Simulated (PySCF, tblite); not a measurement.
# Na₁₂Cl₁₂: electronic excitations, NMR shifts

Wanted: electronic excitations, NMR shifts for Na₁₂Cl₁₂.

Programs: tblite 0.8.0 and PySCF 2.14.0, with routines of our own; each step states its level. All values are computed. Atoms count from 0.

## (1) The starting structure

24 atoms, charge 0, multiplicity 1; geometry from: force field, distance geometry or constructed start.

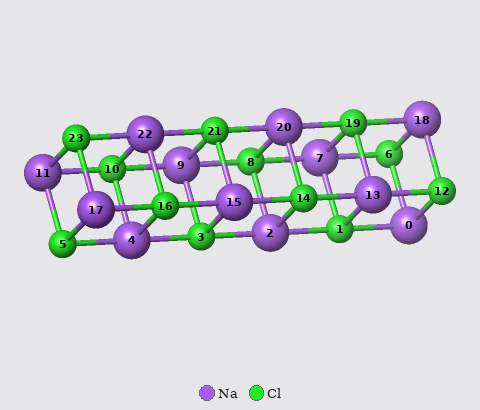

The starting geometry (sodium purple, chlorine green); sticks join atoms by distance alone.

## (2) Geometry optimisation with GFN2-xTB

The job: settings as JSON, then the geometry in Å.

```
{"job": {"kind": "relax", "xc": "GFN2-xTB", "basis": "xTB"}, "charge": 0, "multiplicity": 1}
Na    -1.362800    -1.369500    -6.840100
Cl    -1.370900    -1.365100    -4.110000
Na    -1.362500    -1.370000    -1.366700
Cl    -1.368400    -1.363300     1.361500
Na    -1.368700    -1.368900     4.106500
Cl    -1.371000    -1.368200     6.835900
Cl    -1.367600     1.369400    -6.841800
Na    -1.364300     1.370400    -4.101600
Cl    -1.365000     1.365600    -1.368100
Na    -1.370500     1.366900     1.369300
Cl    -1.369800     1.366500     4.101000
Na    -1.370200     1.365700     6.838500
Cl     1.364300    -1.367000    -6.833500
Na     1.369900    -1.368300    -4.105800
Cl     1.365500    -1.362600    -1.367500
Na     1.365800    -1.367100     1.374000
Cl     1.368100    -1.365800     4.104000
Na     1.366600    -1.371100     6.837500
Na     1.367100     1.369500    -6.836000
Cl     1.370500     1.368600    -4.100400
Na     1.365400     1.371500    -1.366200
Cl     1.366800     1.369200     1.367500
Na     1.371100     1.372300     4.109700
Cl     1.363500     1.363400     6.837000
```

The run is started by

```sh
> OMP_NUM_THREADS=2 python large_run.py task.json out
```

The driver reads the jobs from task.json and runs them one after another.

Output:

```text
step      E/eV     max force
  0   -1595.86697    0.483
  1   -1595.89405    0.476
  2   -1596.39379    0.201
  3   -1596.42834    0.321
  4   -1596.45702    0.175
  5   -1596.46254    0.177
  6   -1596.58920    0.180
  7   -1596.62908    0.212
  8   -1596.65952    0.208
  9   -1596.67008    0.197
 10   -1596.69372    0.219
 11   -1596.73618    0.258
 12   -1596.80284    0.265
 13   -1596.86972    0.204
 14   -1596.91437    0.093
 15   -1596.92152    0.083
 16   -1596.92249    0.069
 17   -1596.92398    0.048
 18   -1596.92602    0.041
 19   -1596.92773    0.031
 20   -1596.92838    0.022
 21   -1596.92853    0.018
```

Step by step:

| step | energy from step 0 (eV) | largest force (eV/Å) |
| --- | --- | --- |
| 0 | 0.0000 | 0.4835 |
| 1 | -0.0271 | 0.4765 |
| 2 | -0.5268 | 0.2010 |
| 3 | -0.5614 | 0.3213 |
| 4 | -0.5901 | 0.1752 |
| 5 | -0.5956 | 0.1769 |
| 6 | -0.7222 | 0.1802 |
| 7 | -0.7621 | 0.2116 |
| 8 | -0.7925 | 0.2085 |
| 9 | -0.8031 | 0.1975 |
| 10 | -0.8267 | 0.2190 |
| 11 | -0.8692 | 0.2583 |
| 12 | -0.9359 | 0.2650 |
| 13 | -1.0027 | 0.2041 |
| 14 | -1.0474 | 0.0930 |
| 15 | -1.0546 | 0.0831 |
| 16 | -1.0555 | 0.0696 |
| 17 | -1.0570 | 0.0479 |
| 18 | -1.0591 | 0.0414 |
| 19 | -1.0608 | 0.0301 |
| 20 | -1.0614 | 0.0214 |
| 21 | -1.0616 | 0.0182 |

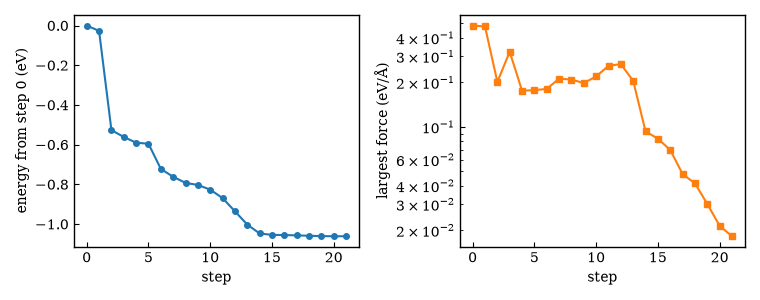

Energy and force, step by step.

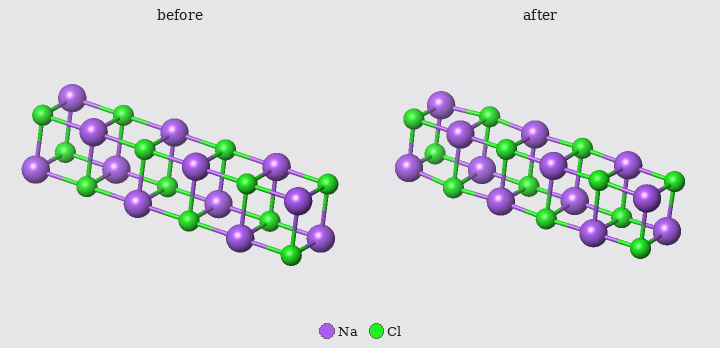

Before and after, at one scale.

Distances of close pairs at the start and the end, largest changes first:

| bond | before (Å) | after (Å) | change (Å) |
| --- | --- | --- | --- |
| Cl1–Na2 | 2.743 | 2.486 | -0.258 |
| Cl14–Na15 | 2.742 | 2.484 | -0.258 |
| Cl3–Na4 | 2.745 | 2.488 | -0.257 |
| Cl8–Na9 | 2.737 | 2.483 | -0.254 |
| Cl21–Na22 | 2.742 | 2.489 | -0.253 |
| Na0–Cl6 | 2.739 | 2.485 | -0.253 |
| Cl5–Na17 | 2.738 | 2.485 | -0.252 |
| Cl12–Na18 | 2.737 | 2.485 | -0.251 |

The next job starts from the end point, and lists it.

## (3) Electronic excitations: TDA PBE0/def2-SVP

The job: settings as JSON, then the geometry in Å.

```
{"job": {"kind": "uv", "basis": "def2-SVP", "grid": 1, "kgrid": 0, "vcut": 1.5, "nstates": 6, "ntriplets": 2, "tda": true, "delta": ["ip_vertical"], "pop": true, "xc": "PBE0"}, "charge": 0, "multiplicity": 1}
Na    -1.202063    -1.202802    -6.206101
Cl    -1.361249    -1.362416    -3.716869
Na    -1.285691    -1.283434    -1.233747
Cl    -1.352426    -1.351598     1.247927
Na    -1.301604    -1.301480     3.734486
Cl    -1.281959    -1.281439     6.237615
Cl    -1.277811     1.281259    -6.238663
Na    -1.300615     1.301509    -3.735715
Cl    -1.352502     1.353318    -1.247886
Na    -1.285102     1.285876     1.233754
Cl    -1.364423     1.361956     3.718120
Na    -1.206106     1.202587     6.207645
Cl     1.281604    -1.278444    -6.238795
Na     1.300882    -1.298889    -3.735062
Cl     1.352701    -1.351089    -1.248380
Na     1.285645    -1.284489     1.233638
Cl     1.360976    -1.362107     3.717446
Na     1.202046    -1.204210     6.207109
Na     1.206111     1.205425    -6.206620
Cl     1.362263     1.363975    -3.717408
Na     1.284678     1.286209    -1.233483
Cl     1.351951     1.353214     1.248686
Na     1.297935     1.299541     3.736239
Cl     1.277717     1.279389     6.240596
```

Level: TDA PBE0/def2-SVP, vertical, gas phase, core orbitals frozen in the response, virtual orbitals cut by energy.

Output:

```text
start: PBE on a coarse grid of 37192 points
cycle   1  E = -7464.2457785822  dE =  9.470e-01  |g| = 9.623e-01  |ddm| = 3.646e+00
cycle   2  E = -7464.1127710531  dE =  1.330e-01  |g| = 1.215e+00  |ddm| = 4.071e+00
cycle   3  E = -7464.5371807477  dE = -4.244e-01  |g| = 2.213e-02  |ddm| = 2.280e+00
cycle   4  E = -7464.5372333076  dE = -5.256e-05  |g| = 1.810e-02  |ddm| = 7.506e-02
cycle   5  E = -7464.5373200102  dE = -8.670e-05  |g| = 1.694e-03  |ddm| = 3.113e-02
final grid: 138949 points
cycle   6  E = -7466.0947038828  dE = -1.139e-02  |g| = 2.327e-02  |ddm| = 5.423e-01
cycle   7  E = -7466.0948119765  dE = -1.081e-04  |g| = 1.077e-02  |ddm| = 6.146e-02
cycle   8  E = -7466.0948377559  dE = -2.578e-05  |g| = 2.920e-03  |ddm| = 2.010e-02
cycle   9  E = -7466.0948356709  dE =  2.085e-06  |g| = 1.600e-04  |ddm| = 4.920e-03
cycle  10  E = -7466.0948317384  dE =  3.932e-06  |g| = 1.164e-04  |ddm| = 5.088e-04
cycle  11  E = -7466.0948380310  dE = -6.293e-06  |g| = 3.517e-06  |ddm| = 1.769e-04
converged SCF energy = -7466.0948380310

Static polarisability (au): isotropic 228.539, principal 207.475 207.482 270.658

Singlet excitations
state   eV       nm        f      main configurations
  1   6.0514    204.9   0.05331   H->L 0.53, H->L+1 0.44
  2   6.0518    204.9   0.05322   H-1->L 0.53, H-1->L+1 0.44
  3   6.2969    196.9   0.19968   H-2->L 0.55, H-3->L+1 0.41
  4   6.3038    196.7   0.00010   H-3->L 0.54, H-2->L+1 0.41
  5   6.3501    195.2   0.00001   H-4->L 0.34, H-7->L+1 0.20, H-6->L 0.19
  6   6.3509    195.2   0.00001   H-5->L 0.47, H-6->L+1 0.24, H-5->L+1 0.16

Triplet excitations (Tamm-Dancoff, eV): 5.9716 5.9721
```

It took 3.9 min on 2 threads of Intel Xeon Platinum 8488C, shared host; peak memory 1.9 GiB.

Warnings kept with the result: ip_vertical: open-shell SCF did not converge.

Frontier orbitals and where they lie:

| orbital | eV | atoms |
| --- | --- | --- |
| HOMO−4 | -7.78 | Cl10 8 %, Cl19 8 %, Cl16 8 % |
| HOMO−3 | -7.77 | Cl6 16 %, Cl12 16 %, Cl5 15 % |
| HOMO−2 | -7.76 | Cl5 16 %, Cl23 16 %, Cl6 15 % |
| HOMO−1 | -7.53 | Cl5 43 %, Cl23 43 % |
| HOMO | -7.53 | Cl6 43 %, Cl12 43 % |
| LUMO | -0.58 | Na18 14 %, Na0 14 %, Na17 14 % |
| LUMO+1 | -0.48 | Na17 20 %, Na11 20 %, Na18 20 % |
| LUMO+2 | -0.02 | Na18 43 %, Na0 43 % |
| LUMO+3 | -0.02 | Na11 43 %, Na17 43 % |

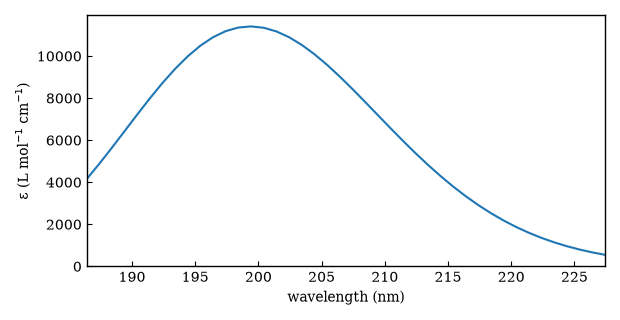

Absorption spectrum: each of the 6 states is a Gaussian band of 0.4 eV half-width at 1/e. Beyond the last state computed it falls off for lack of states.

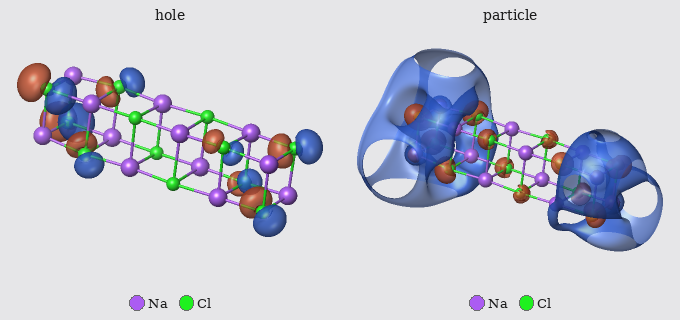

Leading natural transition orbitals of singlet state 3: the electron leaves the hole (left) for the particle orbital (right).

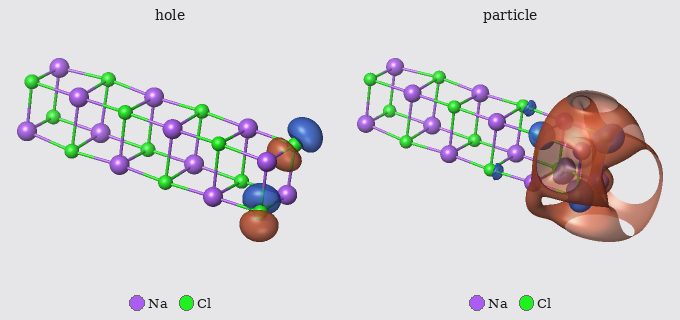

Leading natural transition orbitals of singlet state 1: the electron leaves the hole (left) for the particle orbital (right).

Ground-state properties from the same run:

| property | computed |
| --- | --- |
| dipole moment (D) | 0.00 |
| polarisability (Å³) | 33.87 |
| HOMO–LUMO gap (eV) | 6.95 |
| −ε(HOMO) (eV) | 7.53 |

The fields below are evaluated on a grid from the run's orbitals.

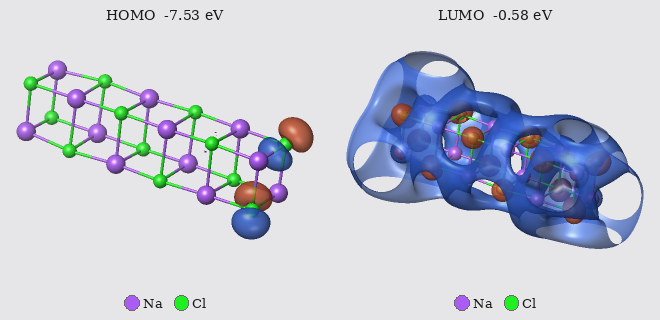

Frontier orbitals at PBE0/def2-SVP; each surface holds 70 % of the orbital's density, blue and red mark the sign. The LUMO is diffuse and is cut off by the edge of the grid.

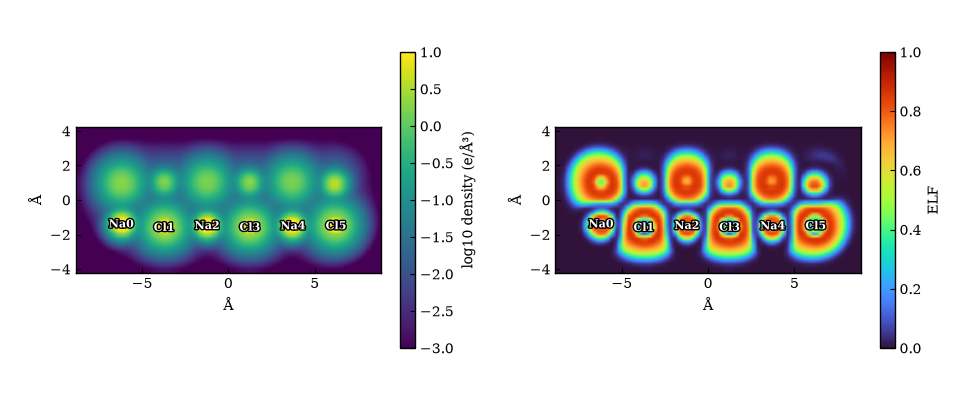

Density (left) and ELF (right) in a plane through or near 6 of the atoms.

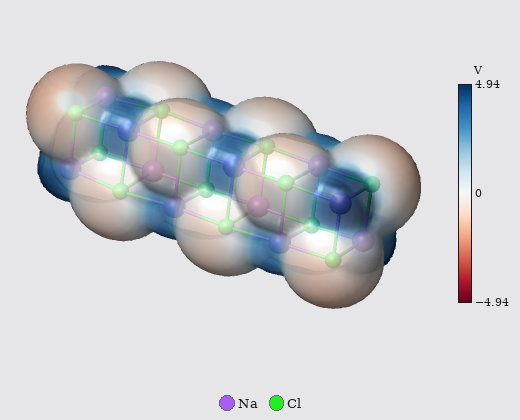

The potential that a unit positive charge feels on the 0.002 e/bohr³ surface, from -1.35 V near Cl23 to 4.94 V near Na18.

## (4) NMR shifts: GIAO PBE/pcSseg-1

The job, as its differences from that of step 3:

```diff
@@ -1,2 +1,2 @@
-{"job": {"kind": "uv", "basis": "def2-SVP", "grid": 1, "kgrid": 0, "vcut": 1.5, "nstates": 6, "ntriplets": 2, "tda": true, "delta": ["ip_vertical"], "pop": true, "xc": "PBE0"}, "charge": 0, "multiplicity": 1}
+{"job": {"kind": "nmr", "basis": "pcSseg-1", "pop": false, "xc": "PBE"}, "charge": 0, "multiplicity": 1}
 Na    -1.202063    -1.202802    -6.206101
```

With the program's defaults for keys left out, this is: GIAO PBE/pcSseg-1 NMR shielding, non-relativistic, gas phase.

Output:

```text
start: PBE on a coarse grid of 37192 points
cycle   1  E = -7467.0893685207  dE =  1.042e+00  |g| = 1.045e+00  |ddm| = 3.244e+00
cycle   2  E = -7466.9211997714  dE =  1.682e-01  |g| = 1.440e+00  |ddm| = 3.033e+00
cycle   3  E = -7467.4134321887  dE = -4.922e-01  |g| = 7.059e-02  |ddm| = 1.630e+00
cycle   4  E = -7467.4143744458  dE = -9.423e-04  |g| = 2.061e-02  |ddm| = 7.530e-02
cycle   5  E = -7467.4144678477  dE = -9.340e-05  |g| = 5.870e-03  |ddm| = 2.857e-02
final grid: 253541 points
cycle   6  E = -7467.5756159313  dE = -1.846e-04  |g| = 1.765e-02  |ddm| = 4.272e-02
cycle   7  E = -7467.5756072050  dE =  8.726e-06  |g| = 1.626e-02  |ddm| = 2.507e-02
cycle   8  E = -7467.5756468796  dE = -3.967e-05  |g| = 2.248e-03  |ddm| = 1.631e-02
cycle   9  E = -7467.5756445965  dE =  2.283e-06  |g| = 5.658e-04  |ddm| = 2.948e-03
cycle  10  E = -7467.5756466585  dE = -2.062e-06  |g| = 3.301e-05  |ddm| = 4.461e-04
converged SCF energy = -7467.5756466585

GIAO shielding tensors (ppm)
atom      isotropic    diamagn.    paramagn.     s11        s22        s33       span
  0 Na     527.990     628.698    -100.708    517.923    531.247    534.800     16.878
  1 Cl    1035.357    1146.000    -110.642   1004.476   1039.057   1062.539     58.063
  2 Na     523.325     625.192    -101.867    501.290    503.252    565.435     64.144
  3 Cl    1037.986    1145.599    -107.613   1010.106   1038.388   1065.463     55.357
  4 Na     524.041     625.721    -101.680    500.708    502.678    568.739     68.031
  5 Cl    1061.158    1150.415     -89.257   1036.184   1037.213   1110.077     73.893
  6 Cl    1061.135    1150.416     -89.281   1036.159   1037.187   1110.059     73.900
  7 Na     524.131     625.718    -101.587    500.829    502.790    568.773     67.945
  8 Cl    1038.049    1145.602    -107.553   1010.208   1038.475   1065.466     55.258
  9 Na     523.373     625.191    -101.818    501.404    503.346    565.369     63.965
 10 Cl    1035.364    1146.001    -110.637   1004.487   1039.087   1062.517     58.030
 11 Na     528.018     628.697    -100.679    517.974    531.217    534.863     16.889
 12 Cl    1061.194    1150.418     -89.224   1036.202   1037.254   1110.126     73.923
 13 Na     524.035     625.722    -101.686    500.759    502.707    568.641     67.882
 14 Cl    1038.024    1145.598    -107.574   1010.141   1038.449   1065.482     55.341
 15 Na     523.416     625.185    -101.770    501.401    503.361    565.485     64.084
 16 Cl    1035.286    1145.999    -110.714   1004.422   1038.977   1062.458     58.036
 17 Na     528.001     628.699    -100.697    517.949    531.188    534.867     16.919
 18 Na     528.010     628.699    -100.689    517.992    531.224    534.813     16.821
 19 Cl    1035.273    1145.999    -110.727   1004.383   1038.960   1062.475     58.092
 20 Na     523.378     625.191    -101.812    501.415    503.353    565.367     63.951
 21 Cl    1038.089    1145.598    -107.509   1010.248   1038.519   1065.500     55.252
 22 Na     524.085     625.719    -101.634    500.897    502.824    568.534     67.637
 23 Cl    1061.240    1150.420     -89.180   1036.258   1037.292   1110.171     73.913
```

Run time: 19 s. Hardware: 2 threads of Intel Xeon Platinum 8488C, shared host; peak memory 1.1 GiB.

No reference compound was run at this level, so shieldings alone are listed. Atoms listed in one row are averaged.

| atoms | environment | σ (ppm) |
| --- | --- | --- |
| Na2, Na9, Na15, Na20 |  | 523 |
| Na4, Na7, Na13, Na22 |  | 524 |
| Na0, Na11, Na17, Na18 |  | 528 |
| Cl1, Cl10, Cl16, Cl19 | chlorine bonded to 4 Na | 1035 |
| Cl3, Cl8, Cl14, Cl21 | chlorine bonded to 4 Na | 1038 |
| Cl5, Cl6, Cl12, Cl23 | chlorine bonded to 3 Na | 1061 |

## (5) Results

```
                                                           quantity                                                                    value
                                     lowest singlet (PBE0/def2-SVP)                                              6.05 eV (205 nm), f = 0.053
                           brightest single state of those computed                                              state 3, 6.30 eV, f = 0.200
                                                     lowest triplet                                                                  5.97 eV
                              surface potential, least and greatest                                                       -1.35 V and 4.94 V
shieldings of Na, Cl (PBE/pcSseg-1, means over atoms that exchange)  Na2 523.4, Na4 524.1, Na0 528.0, Cl1 1035.3, Cl3 1038.0, Cl5 1061.2 ppm
```

What this shows: The first singlet state (HOMO→LUMO 0.53, HOMO→LUMO+1 0.44) lies at 6.05 eV and is bright; of the 6 states computed, the strongest absorption comes from state 3 at 6.30 eV. The lowest triplet lies 0.08 eV below the lowest singlet. At PBE/pcSseg-1: The largest span, 74 ppm, is at Cl5, Cl6, Cl12, Cl23, where the paramagnetic term is -89 ppm.
